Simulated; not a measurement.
**Geometry relaxation of AlC64 (part 1 of 3)**

The run: geometry relaxation of AlC64 (defect cell, 65 atoms in the cell). Method and program: DFT, PBEsol, PAW, plane waves.

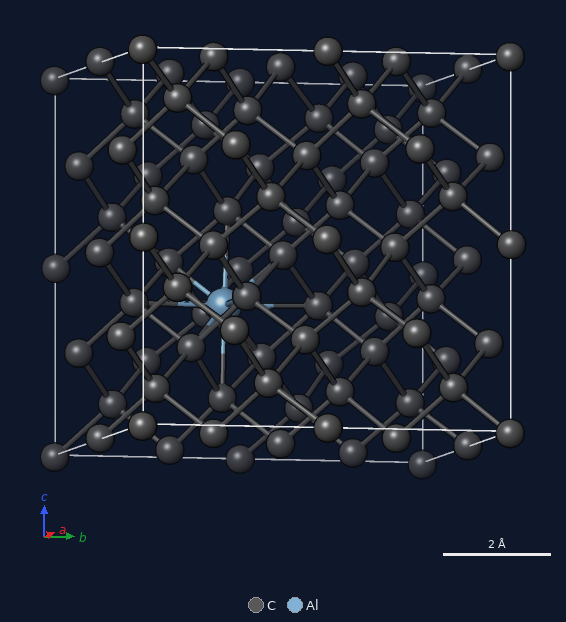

*The structure as given in the input (ball-and-stick view of the cell of the calculation, seen at an oblique angle). An atom can appear more than once, as a periodic image.*

## Results in brief

| quantity | value |
| --- | --- |
| outcome | converged |
| electrons treated | 259 |
| free energy | −16293.1577 eV |
| Fermi energy | 15.954 eV |
| net moment of the cell | 1.00 μB |
| largest force (length of the vector) at the end | 0.038 eV/Å |
| hardware | 1 × NVIDIA H100 80GB HBM3, 4 threads of AMD EPYC, 65 GiB of memory available, shared host |
| wall time | 75 s (CPU time 90 s) |
| peak memory | 1.2 GiB |

## Remarks

The k-point mesh is coarse for a cell of this size, so the results may not be converged.

## Input
```yaml
crystal:
  lattice:
    - [7.107606, 0.000000, 0.000000]
    - [0.000000, 7.107606, 0.000000]
    - [0.000000, 0.000000, 7.107606]
  atoms:
    - { symbol: C, position: [0.999563, 0.998499, 0.994480] }
    - { symbol: C, position: [0.994468, 0.003151, 0.496027] }
    - { symbol: C, position: [0.998310, 0.503174, 0.999386] }
    - { symbol: C, position: [0.000282, 0.500356, 0.499706] }
    - { symbol: C, position: [0.498994, 0.002930, 0.003582] }
    - { symbol: C, position: [0.504130, 0.000243, 0.495955] }
    - { symbol: C, position: [0.498727, 0.493781, 0.998832] }
    - { symbol: C, position: [0.498679, 0.500442, 0.499621], spin: 0.091 }
    - { symbol: C, position: [0.123024, 0.126515, 0.127085] }
    - { symbol: C, position: [0.128412, 0.123713, 0.623266] }
    - { symbol: C, position: [0.125348, 0.632489, 0.126409] }
    - { symbol: C, position: [0.126811, 0.625683, 0.619949] }
    - { symbol: C, position: [0.617999, 0.125824, 0.128781] }
    - { symbol: C, position: [0.626405, 0.121887, 0.626439] }
    - { symbol: C, position: [0.617042, 0.627081, 0.129665] }
    - { symbol: C, position: [0.621994, 0.625950, 0.624386] }
    - { symbol: C, position: [0.250635, 0.251773, 0.997738] }
    - { symbol: C, position: [0.250864, 0.249492, 0.496168], spin: 0.091 }
    - { symbol: C, position: [0.249609, 0.750170, 0.000099] }
    - { symbol: C, position: [0.253852, 0.754695, 0.503319] }
    - { symbol: C, position: [0.747235, 0.252272, 0.000932] }
    - { symbol: C, position: [0.746887, 0.251763, 0.500611] }
    - { symbol: C, position: [0.751587, 0.748217, 0.997737] }
    - { symbol: C, position: [0.746089, 0.745535, 0.504687] }
    - { symbol: C, position: [0.364319, 0.367389, 0.128017], spin: 0.091 }
    - { symbol: C, position: [0.376888, 0.378789, 0.624199], spin: 0.091 }
    - { symbol: C, position: [0.372828, 0.876028, 0.124888] }
    - { symbol: C, position: [0.374773, 0.876381, 0.625616] }
    - { symbol: C, position: [0.877927, 0.370092, 0.125668] }
    - { symbol: C, position: [0.872974, 0.378086, 0.621109] }
    - { symbol: C, position: [0.871512, 0.874876, 0.124276] }
    - { symbol: C, position: [0.873949, 0.872836, 0.631538] }
    - { symbol: C, position: [0.250297, 0.004235, 0.249992] }
    - { symbol: C, position: [0.251858, 0.004796, 0.746696] }
    - { symbol: C, position: [0.253242, 0.501106, 0.248192], spin: 0.091 }
    - { symbol: C, position: [0.247124, 0.497398, 0.752105] }
    - { symbol: C, position: [0.746461, 0.000936, 0.253732] }
    - { symbol: C, position: [0.749429, 0.003535, 0.748465] }
    - { symbol: C, position: [0.753500, 0.499735, 0.254096] }
    - { symbol: C, position: [0.749333, 0.504947, 0.743416] }
    - { symbol: C, position: [0.370004, 0.125783, 0.376810], spin: 0.091 }
    - { symbol: C, position: [0.368723, 0.128148, 0.877654] }
    - { symbol: C, position: [0.374685, 0.626140, 0.377735], spin: 0.091 }
    - { symbol: C, position: [0.376152, 0.627472, 0.875631] }
    - { symbol: C, position: [0.877613, 0.122825, 0.375258] }
    - { symbol: C, position: [0.876263, 0.123226, 0.878031] }
    - { symbol: C, position: [0.871667, 0.625650, 0.372653] }
    - { symbol: C, position: [0.875899, 0.624234, 0.872296] }
    - { symbol: C, position: [0.003336, 0.248151, 0.253001] }
    - { symbol: C, position: [0.998515, 0.252720, 0.746148] }
    - { symbol: C, position: [0.996429, 0.745272, 0.255920] }
    - { symbol: C, position: [0.996638, 0.754153, 0.745251] }
    - { symbol: C, position: [0.495370, 0.251486, 0.249429], spin: 0.091 }
    - { symbol: C, position: [0.499542, 0.256970, 0.748335] }
    - { symbol: C, position: [0.502922, 0.748381, 0.248316] }
    - { symbol: C, position: [0.505143, 0.747581, 0.748757] }
    - { symbol: C, position: [0.128492, 0.379043, 0.371952], spin: 0.091 }
    - { symbol: C, position: [0.123857, 0.378815, 0.873700] }
    - { symbol: C, position: [0.125171, 0.878061, 0.374892] }
    - { symbol: C, position: [0.125552, 0.875779, 0.871039] }
    - { symbol: C, position: [0.623759, 0.371951, 0.377345], spin: 0.091 }
    - { symbol: C, position: [0.622987, 0.374601, 0.871026] }
    - { symbol: C, position: [0.628219, 0.871831, 0.379989] }
    - { symbol: C, position: [0.623460, 0.874760, 0.873619] }
    - { symbol: Al, position: [0.369857, 0.370541, 0.373280], spin: 0.091 }
  symmetry: { detect: false }
kpoints:
  mp_grid: { grid: [1, 1, 1], shift: [0.25, 0.25, 0.25] }
hamiltonian:
  xc: pbesol
magnetization:
  spin_polarized: true
scf:
  occupations: { method: fermi_dirac, width: 0.01 }
relax:
  f_tol: 0.03
  max_steps: 80
  escape_saddle: false
  adjacent_minimum: "off"
output:
  forces: true
  eigenvalues: true
  populations: true
```

Run as:
```bash
dft run in.yaml --threads 4 --pin off --max-ram 61750MiB --runs-dir r --events-out ev --progress --plain --backend cuda --devices 0, --max-vram 37GiB
```

## Log
```
Pseudopotentials: kind: paw
Functional definition: PBEsol
  exchange = pbesol_x
  correlation = pbesol_c
Crystal: 65 atoms, lattice volume = 359.062 Å³
Basis set: ecut = 420 eV, 7075 PW (Γ), exchange–correlation on 96×96×96 points (8 copies of the dense FFT grid, shifted against one another)
Bands: 196, of which v1, the nominal top of the filled ones, is band 130 counted from 1 (129 counted from 0)
Symmetry: 1 space group operations
k-points: 1
Non-local potential: C, projectors of the file, l = 0: 2, l = 1: 2, l = 2: 1
Non-local potential: Al, projectors of the file, l = 0: 2, l = 1: 2, l = 2: 1
PAW form: soft (Blöchl's): semilocal exchange-correlation on the pseudo side does not see the compensation charge
PAW frozen core: C, regenerated for the run's functional, and the local potential with it (the file was generated under x = pbe(κ = 0.804, μ = 0.2195149727645171), c = pbe(β = 0.06672455060314922))
PAW frozen core: Al, regenerated for the run's functional, and the local potential with it (the file was generated under x = pbe(κ = 0.804, μ = 0.2195149727645171), c = pbe(β = 0.06672455060314922))
PAW one-centre angular grid: C, 110 points (default); XC on 64 Gauss nodes
PAW one-centre angular grid: Al, 110 points (default); XC on 64 Gauss nodes
Initial density: superposition of atomic densities (chi_scale 0.1, normalization cell, long waves kept (reshape's long-wave potential 0.13 eV rms))
Starting moments: Σ|m| = 1.001 μB on 11 of 65 sites
Initial wavefunctions: pseudopotential atomic-orbital guess
Functional: x = pbesol(κ = 0.804, μ = 0.12345679012345678), c = pbesol(β = 0.046)
SCF iter   1: F=—  HF=-16300.962250 eV  |F-HF|=—  |Δ(HF+E_count)|=         —  Δρ=7.35e-2 (↑7.34e-2 ↓7.35e-2)  dr2=6.58e1  dr2_m=4.17e-2  M=0.979 μB ∫|m|=0.997 μB  β_m=0.30  ethr=3.10e-3  ⟨swp⟩=6.0  Hψ=1710  notcnv=0  defer=34
preconditioner: auto → Resta (q_TF=auto, 2.584 Å⁻¹)  ε∞=4.4  [insulator: Δε(μ)=0.091 eV  Ē_g=17.197 eV  σ=0.010 eV  W_gap=0.98  n_scr=92 (ndim 8)  ℏωp=31.5 eV  f_vac=0.000  D(μ)=2.08/eV (n_scr^D=6)  ε∞_Penn≈4.4]
spin=Collinear: Resta preconditioning applied to the charge; magnetization (m = ρ↑ − ρ↓) channel mixes plain (no charge-response kernel on spin).
SCF iter   2: F=—  HF=-16290.012330 eV  |F-HF|=—  |Δ(HF+E_count)|=    1.09e1  Δρ=5.26e-2 (↑5.23e-2 ↓5.26e-2)  dr2=3.19e1  dr2_m=1.93e-2  M=0.999 μB ∫|m|=1.013 μB  β_m=0.30  ethr=3.10e-3  ⟨swp⟩=4.0  Hψ=724  notcnv=0  defer=122
SCF iter   3: F=—  HF=-16279.231519 eV  |F-HF|=—  |Δ(HF+E_count)|=    1.08e1  Δρ=1.16e-2 (↑1.16e-2 ↓1.03e-2)  dr2=2.27e0  dr2_m=1.55e-2  M=0.975 μB ∫|m|=0.984 μB  β_m=0.30  ethr=3.10e-3  ⟨swp⟩=4.0  Hψ=560  notcnv=0  defer=122
SCF iter   4: F=—  HF=-16278.839768 eV  |F-HF|=—  |Δ(HF+E_count)|=   3.92e-1  Δρ=4.22e-3 (↑4.22e-3 ↓4.15e-3)  dr2=2.31e-1  dr2_m=7.60e-3  M=0.997 μB ∫|m|=1.016 μB  β_m=0.30  ethr=8.77e-4  ⟨swp⟩=5.0  Hψ=664  notcnv=0  defer=118
SCF iter   5: F=—  HF=-16278.822266 eV  |F-HF|=—  |Δ(HF+E_count)|=   1.75e-2  Δρ=2.91e-3 (↑2.91e-3 ↓2.74e-3)  dr2=5.76e-2  dr2_m=3.78e-3  M=1.000 μB ∫|m|=1.022 μB  β_m=0.30  ethr=8.91e-5  ⟨swp⟩=4.0  Hψ=563  notcnv=0  defer=118
SCF iter   6: F=—  HF=-16278.849374 eV  |F-HF|=—  |Δ(HF+E_count)|=   2.71e-2  Δρ=1.40e-3 (↑1.40e-3 ↓1.27e-3)  dr2=9.68e-3  dr2_m=1.99e-3  M=1.000 μB ∫|m|=1.023 μB  β_m=0.30  ethr=2.22e-5  ⟨swp⟩=3.0  Hψ=408  notcnv=0  defer=118
Mixer restart at iter 6: flushing history
spin-set hold released at iteration 6 (site moments contracting): the magnetisation degrees of freedom join the quasi-Newton model from the next iteration; the mixer history was flushed
SCF iter   7: F=—  HF=-16278.854577 eV  |F-HF|=—  |Δ(HF+E_count)|=   5.20e-3  Δρ=1.02e-3 (↑1.02e-3 ↓9.39e-4)  dr2=3.51e-3  dr2_m=1.14e-3  M=1.000 μB ∫|m|=1.029 μB  β_m=0.58  ethr=3.74e-6  ⟨swp⟩=2.0  Hψ=396  notcnv=0  defer=118
SCF iter   8: F=—  HF=-16278.859158 eV  |F-HF|=—  |Δ(HF+E_count)|=   4.58e-3  Δρ=4.58e-4 (↑4.58e-4 ↓2.85e-4)  dr2=1.07e-3  dr2_m=2.08e-4  M=1.001 μB ∫|m|=1.044 μB  β_m=0.62  ethr=1.36e-6  ⟨swp⟩=2.0  Hψ=548  notcnv=0  defer=118
SCF iter   9: F=—  HF=-16278.859711 eV  |F-HF|=—  |Δ(HF+E_count)|=   5.53e-4  Δρ=1.39e-4 (↑1.39e-4 ↓1.12e-4)  dr2=5.33e-5  dr2_m=3.86e-5  M=1.001 μB ∫|m|=1.055 μB  β_m=0.81  ethr=4.12e-7  ⟨swp⟩=2.0  Hψ=535  notcnv=0  defer=118
SCF iter  10: F=—  HF=-16278.859799 eV  |F-HF|=—  |Δ(HF+E_count)|=   8.78e-5  Δρ=9.62e-5 (↑9.62e-5 ↓4.98e-5)  dr2=3.28e-5  dr2_m=1.47e-5  M=1.001 μB ∫|m|=1.063 μB  β_m=0.90  ethr=8.69e-9  ⟨swp⟩=17.0  Hψ=2719  notcnv=0
SCF iter  11: F=—  HF=-16278.859834 eV  |F-HF|=—  |Δ(HF+E_count)|=   3.51e-5  Δρ=5.32e-5 (↑3.87e-5 ↓5.32e-5)  dr2=1.04e-5  dr2_m=5.86e-6  M=1.001 μB ∫|m|=1.069 μB  β_m=0.95  ethr=8.69e-9  ⟨swp⟩=7.0  Hψ=1471  notcnv=0
SCF iter  12: F=—  HF=-16278.859852 eV  |F-HF|=—  |Δ(HF+E_count)|=   1.78e-5  Δρ=2.62e-5 (↑2.62e-5 ↓2.35e-5)  dr2=3.58e-6  dr2_m=1.66e-6  M=1.001 μB ∫|m|=1.075 μB  β_m=0.97  ethr=4.01e-9  ⟨swp⟩=7.0  Hψ=1385  notcnv=0
SCF iter  13: F=—  HF=-16278.859858 eV  |F-HF|=—  |Δ(HF+E_count)|=   6.01e-6  Δρ=9.11e-6 (↑9.11e-6 ↓8.07e-6)  dr2=4.23e-7  dr2_m=1.74e-7  M=1.000 μB ∫|m|=1.080 μB  β_m=0.97  ethr=1.38e-9  ⟨swp⟩=6.0  Hψ=1379  notcnv=0
SCF iter  14: F=-16278.859858 eV  HF=-16278.859858 eV  |F-HF|=7.14e-8  |Δ(HF+E_count)|=   6.35e-7  Δρ=4.12e-6 (↑4.12e-6 ↓3.38e-6)  dr2=1.42e-7  dr2_m=2.23e-8  M=1.000 μB ∫|m|=1.082 μB  ethr=1.63e-10  ⟨swp⟩=4.0  Hψ=1068  notcnv=0
SCF 1 converged in 14 iterations: F = -16278.859858 eV  dr2 = 1.42e-7
  greatest PAW one-centre occupation: 0.948 electrons in one spin orbital (limit 2), on the Al atom at site 64 (counted from 0), in its partial waves of l = 2
relax step   1: F+E_penalty+E_count = -16278.85985815 eV  Δ(F+E_penalty+E_count) = +0.000e0 eV  max|allowed force component| = 9.670e0 eV/Å  Δτ_max = 0.0000 Å  (14 SCF iters, dr2 threshold 2.25e-5 eV, accepted)
Initial density: handed on by an earlier stage of this run
Starting moments: Σ|m| = 1.001 μB on 11 of 65 sites; this step starts from the density that it was given
Initial wavefunctions: those handed on with the density
iter 1 solved again at ethr=4.63e-4 eV; its pass at ethr=3.10e-3 eV (dr2=1.20e0 eV) is discarded
SCF iter   1: F=—  HF=-16285.374408 eV  |F-HF|=—  |Δ(HF+E_count)|=         —  Δρ=8.95e-3 (↑8.85e-3 ↓8.95e-3)  dr2=1.18e0  dr2_m=7.54e-3  M=0.990 μB ∫|m|=1.043 μB  β_m=0.30  ethr=4.63e-4  ⟨swp⟩=2.0  Hψ=1435  notcnv=0  defer=118
preconditioner: auto → Resta (q_TF=auto, 2.584 Å⁻¹)  ε∞=4.4  [insulator: Δε(μ)=0.100 eV  Ē_g=17.032 eV  σ=0.010 eV  W_gap=0.99  n_scr=92 (ndim 8)  ℏωp=31.5 eV  f_vac=0.000  D(μ)=1.58/eV (n_scr^D=6)  ε∞_Penn≈4.4]
spin=Collinear: Resta preconditioning applied to the charge; magnetization (m = ρ↑ − ρ↓) channel mixes plain (no charge-response kernel on spin).
SCF iter   2: F=—  HF=-16285.169350 eV  |F-HF|=—  |Δ(HF+E_count)|=   2.05e-1  Δρ=5.79e-3 (↑5.70e-3 ↓5.79e-3)  dr2=3.61e-1  dr2_m=3.97e-3  M=0.997 μB ∫|m|=1.053 μB  β_m=0.51  ethr=4.58e-4  ⟨swp⟩=3.0  Hψ=301  notcnv=0  defer=118
SCF iter   3: F=—  HF=-16285.064200 eV  |F-HF|=—  |Δ(HF+E_count)|=   1.05e-1  Δρ=1.48e-3 (↑1.45e-3 ↓1.48e-3)  dr2=1.40e-2  dr2_m=4.94e-4  M=1.000 μB ∫|m|=1.060 μB  β_m=0.59  ethr=1.40e-4  ⟨swp⟩=3.0  Hψ=545  notcnv=0  defer=118
relax step   2: F+E_penalty+E_count = -16285.06257816 eV  Δ(F+E_penalty+E_count) = -6.203e0 eV  max|allowed force component| = 6.902e0 eV/Å  Δτ_max = 0.0866 Å  (8 SCF iters, dr2 threshold 1.00e-4 eV, accepted)
preconditioner: auto → Resta (q_TF=auto, 2.584 Å⁻¹)  ε∞=4.4  [insulator: Δε(μ)=0.076 eV  Ē_g=17.021 eV  σ=0.010 eV  W_gap=0.96  n_scr=92 (ndim 8)  ℏωp=31.5 eV  f_vac=0.000  D(μ)=4.21/eV (n_scr^D=18)  ε∞_Penn≈4.4]
spin=Collinear: Resta preconditioning applied to the charge; magnetization (m = ρ↑ − ρ↓) channel mixes plain (no charge-response kernel on spin).
relax step   3: F+E_penalty+E_count = -16290.33945444 eV  Δ(F+E_penalty+E_count) = -5.277e0 eV  max|allowed force component| = 3.723e0 eV/Å  Δτ_max = 0.2000 Å  (9 SCF iters, dr2 threshold 1.00e-4 eV, accepted)
preconditioner: auto → Resta (q_TF=auto, 2.584 Å⁻¹)  ε∞=4.4  [insulator: Δε(μ)=0.324 eV  Ē_g=17.034 eV  σ=0.010 eV  W_gap=1.00  n_scr=92 (ndim 8)  ℏωp=31.5 eV  f_vac=0.000  D(μ)=0.00/eV (n_scr^D=0)  ε∞_Penn≈4.4]
spin=Collinear: Resta preconditioning applied to the charge; magnetization (m = ρ↑ − ρ↓) channel mixes plain (no charge-response kernel on spin).
relax step   4: F+E_penalty+E_count = -16290.43481092 eV  Δ(F+E_penalty+E_count) = -9.536e-2 eV  max|allowed force component| = 3.647e0 eV/Å  Δτ_max = 0.1950 Å  (9 SCF iters, dr2 threshold 1.00e-4 eV, accepted)
preconditioner: auto → Resta (q_TF=auto, 2.584 Å⁻¹)  ε∞=4.4  [insulator: Δε(μ)=0.111 eV  Ē_g=17.031 eV  σ=0.010 eV  W_gap=0.99  n_scr=92 (ndim 8)  ℏωp=31.5 eV  f_vac=0.000  D(μ)=0.76/eV (n_scr^D=0)  ε∞_Penn≈4.4]
spin=Collinear: Resta preconditioning applied to the charge; magnetization (m = ρ↑ − ρ↓) channel mixes plain (no charge-response kernel on spin).
relax step   5: F+E_penalty+E_count = -16291.84497259 eV  Δ(F+E_penalty+E_count) = -1.410e0 eV  max|allowed force component| = 1.964e0 eV/Å  Δτ_max = 0.2000 Å  (12 SCF iters, dr2 threshold 1.00e-4 eV, accepted)
preconditioner: auto → Resta (q_TF=auto, 2.584 Å⁻¹)  ε∞=4.4  [insulator: Δε(μ)=0.225 eV  Ē_g=17.057 eV  σ=0.010 eV  W_gap=1.00  n_scr=92 (ndim 8)  ℏωp=31.5 eV  f_vac=0.000  D(μ)=0.00/eV (n_scr^D=0)  ε∞_Penn≈4.4]
spin=Collinear: Resta preconditioning applied to the charge; magnetization (m = ρ↑ − ρ↓) channel mixes plain (no charge-response kernel on spin).
relax step   6: F+E_penalty+E_count = -16292.45946088 eV  Δ(F+E_penalty+E_count) = -6.145e-1 eV  max|allowed force component| = 1.682e0 eV/Å  Δτ_max = 0.2000 Å  (8 SCF iters, dr2 threshold 1.00e-4 eV, accepted)
preconditioner: auto → Resta (q_TF=auto, 2.584 Å⁻¹)  ε∞=4.4  [insulator: Δε(μ)=0.184 eV  Ē_g=17.050 eV  σ=0.010 eV  W_gap=1.00  n_scr=92 (ndim 8)  ℏωp=31.5 eV  f_vac=0.000  D(μ)=0.02/eV (n_scr^D=0)  ε∞_Penn≈4.4]
spin=Collinear: Resta preconditioning applied to the charge; magnetization (m = ρ↑ − ρ↓) channel mixes plain (no charge-response kernel on spin).
relax step   7: F+E_penalty+E_count = -16292.92002618 eV  Δ(F+E_penalty+E_count) = -4.606e-1 eV  max|allowed force component| = 1.727e0 eV/Å  Δτ_max = 0.2000 Å  (7 SCF iters, dr2 threshold 1.00e-4 eV, accepted)
preconditioner: auto → Resta (q_TF=auto, 2.584 Å⁻¹)  ε∞=4.4  [insulator: Δε(μ)=0.211 eV  Ē_g=17.063 eV  σ=0.010 eV  W_gap=1.00  n_scr=92 (ndim 8)  ℏωp=31.5 eV  f_vac=0.000  D(μ)=0.01/eV (n_scr^D=0)  ε∞_Penn≈4.4]
spin=Collinear: Resta preconditioning applied to the charge; magnetization (m = ρ↑ − ρ↓) channel mixes plain (no charge-response kernel on spin).
```
